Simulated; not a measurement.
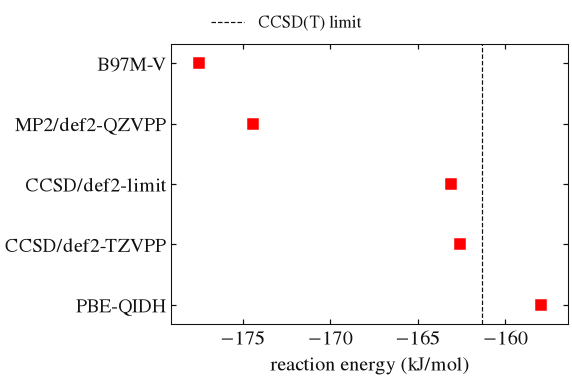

Electronic reaction energy of Al₂NH₅ ([NH2][AlH][AlH2]) + AlSiH₅O (O[SiH2][AlH2]) → Al₂SiH₆O ([AlH2][O][SiH2][AlH2]) + AlNH₄ ([NH2][AlH2]) (SMILES in brackets) at several levels (functionals in def2-TZVPP unless a basis is named), isolated molecules at PBE0-D4 triple-zeta geometries, minima by their frequencies, no zero-point or thermal terms. The line is frozen-core CCSD(T) at the basis limit (MP2 extrapolated from triple and quadruple zeta, plus CCSD(T) less MP2 in a smaller set). PBE-QIDH holds a correlation term that converges slowly with the basis, so part of the distance to the limit is basis error. No dispersion term is added to PBE-QIDH. The distance of MP2/def2-QZVPP and CCSD/def2-TZVPP to the limit includes basis error.

> What do zero-point energy and temperature add?

Zero-point change −7.5 kJ/mol; at 298.15 K and 1 bar the CCSD(T) limit plus thermal terms gives an enthalpy of reaction of −169.1 and a free energy of −166.8 kJ/mol (harmonic PBE0-D4 modes, ideal gas).

> Which level comes closest to the line (CCSD(T) limit), and which misses most?

Closest CCSD/def2-TZVPP (−162.6 kJ/mol), against −161.4 kJ/mol; farthest B97M-V (−177.5 kJ/mol).

Caveats: one conformer of each flexible molecule.
